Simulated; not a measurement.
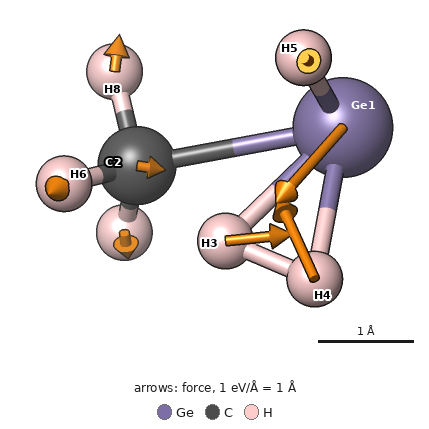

Starting geometry of CH$_{6}$Ge with the computed forces as orange arrows. The picture is a ball-and-stick view, seen at a tilt.

The reaction that was planned forms C2–H3 and breaks Ge1–C2, Ge1–H3 (atoms numbered from 1 in input order).

Level of theory: RKS PBE0-D4/def2-SVP.

The input:
```yaml
crystal:
  periodic: [false, false, false]
  atoms:
    - {symbol: Ge, position_ang: [-1.031700, 0.210000, 1.123600]}
    - {symbol: C, position_ang: [0.522300, -0.634900, -0.244400]}
    - {symbol: H, position_ang: [-0.502000, 0.452400, -0.582500]}
    - {symbol: H, position_ang: [-1.416100, 1.085900, -0.519400]}
    - {symbol: H, position_ang: [-0.060200, 1.486900, 1.378100]}
    - {symbol: H, position_ang: [1.205500, -0.070800, -0.881100]}
    - {symbol: H, position_ang: [0.128800, -1.475500, -0.814100]}
    - {symbol: H, position_ang: [1.153500, -1.054100, 0.539800]}
basis:
  gaussian: {orbitals: def2-SVP}
hamiltonian: {xc: pbe0, dispersion: d4}
relax: {f_tol: 0.04, max_steps: 150, escape_saddle: false, constraints: [{distance: [1, 2]}, {distance: [0, 1]}, {distance: [0, 2]}]}
```

Launched with:
```bash
dft run in.yaml --threads 2 --pin off --events-out ev --progress --plain --max-ram 4352MiB
```

### What follows when this structure is relaxed?

It isn't relaxed: the largest force vector, on Ge1, is 1.43 eV/Å. The final displacements follow the starting forces only in part (cosine between the two patterns 0.33). The atom that moves furthest after the best rigid fit is H6 (0.13 Å). By element the largest moves are H 0.13 Å, Ge 0.10 Å, C 0.02 Å. Near-neighbour distances that change, for instance: Ge1–H4 1.901 → 1.745 Å, H3–H4 1.114 → 1.054 Å, Ge1–H5 1.625 → 1.594 Å, C2–H6 1.091 → 1.104 Å. Among the angles between lasting bonds that change: Ge1–C2–H7 111.1° → 107.9°, H7–C2–H8 106.8° → 109.5°, H4–Ge1–H5 83.9° → 86.6°. The energy falls by 2.67 kcal/mol in 6 accepted moves (7 points after the start). Largest force component left free by the constraints: 0.76 eV/Å at the start, 0.013 eV/Å at the end. The line search rejected the trial step at point 5 of the run, counted from 0. The run took 9.5 s on 2 threads of Arm Neoverse V2, with other jobs on the host.
